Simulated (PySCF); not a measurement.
**C8H12: density, localisation and related maps**

```csv
atom,x (Å),y (Å),z (Å)
C,-0.5453,-0.3065,-0.4590
C,-1.7579,-0.0921,-0.0097
C,-2.6187,0.4555,1.0411
C,-3.2060,-0.2222,-0.1828
C,0.6946,0.1131,0.2555
C,1.7715,-0.9752,0.4621
C,2.8351,-0.0179,-0.0927
C,1.7202,0.9240,-0.5675
H,-0.3972,-0.8159,-1.4041
H,-2.7154,1.5288,1.1296
H,-2.6767,-0.0594,1.9903
H,-3.6580,-1.1970,-0.0622
H,-3.7006,0.3914,-0.9232
H,0.4315,0.6126,1.1890
H,1.9129,-1.3120,1.4868
H,1.6088,-1.8432,-0.1742
H,3.4804,-0.4221,-0.8701
H,3.4561,0.4204,0.6858
H,1.5355,0.8567,-1.6380
H,1.8239,1.9716,-0.2937
```

Geometry: GFN2-xTB.

The calculation used PBE0/def2-SVPD, SCF density, gas phase in PySCF.

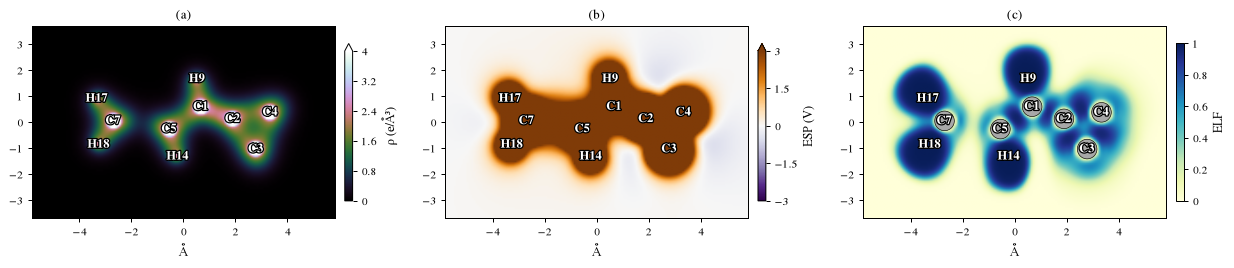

Figure 1. (a) electron density; (b) molecular electrostatic potential; (c) electron localisation function on the plane of atoms C1, C2 and C3. Grey discs cover the atomic cores in the ELF map.

### Interpret the plot.

- The plane passes through C and H nuclei.
- C–C (1.31 Å): ρ is about 2.3 e/Å³ halfway; the ELF peaks at about 0.90 between the atoms (a multiple bond).
- C–H (1.08 Å): ρ is about 2 e/Å³ halfway; the ELF climbs to about 1 towards the hydrogen, as it does in any bond to H (an ordinary covalent bond to hydrogen).
- C–C (1.46 Å): ρ at the midpoint is about 1.7 e/Å³; the ELF peaks at about 0.90 between the atoms: a covalent bond.
- C–C (1.52 Å): ρ at the midpoint is about 1.6 e/Å³; the ELF peaks at about 0.85 between the atoms, as expected for a shared electron pair.
- In this plane, outside the dense part of the molecule, the potential is most negative (−0.5 V) near C3.

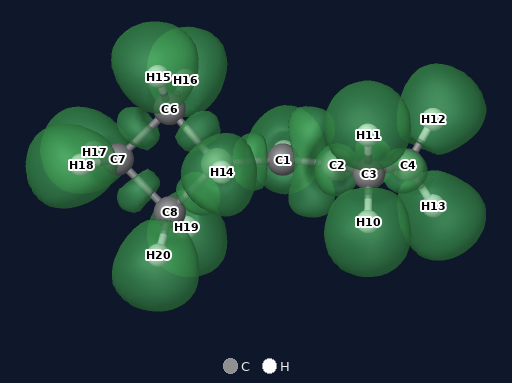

Figure 2. Isosurface of the electron localisation function at 0.75 (green), seen at a tilt. Only the valence region is drawn (cores and ρ < 0.01 e/Å³ removed).

### Identify the bonds, lone pairs and shells in this picture.

The surface consists of nine regions between bonded C–C atoms (shared pairs) and twelve regions around hydrogen nuclei.

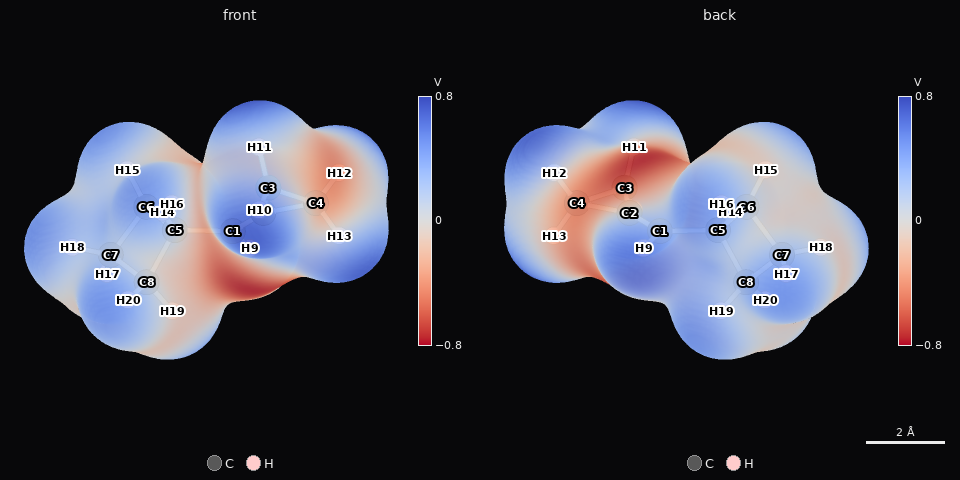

Figure 3. The molecular electrostatic potential painted on the density surface at 0.002 e/bohr³, seen from the front and from behind; red is negative and blue positive.

### Describe the electrostatic potential map.

The most negative region (about −0.7 V) lies over the π face of C1 and C2, the most positive (about +0.7 V) over H10, H11, H12 and H13.

Timing: the TDDFT PBE0/def2-SVPD run behind this (20 atoms in its input) took 54 s (wall time) on one thread of Arm Neoverse V1, with a peak memory of 1 GiB. The host was shared with other jobs, which can slow a run.
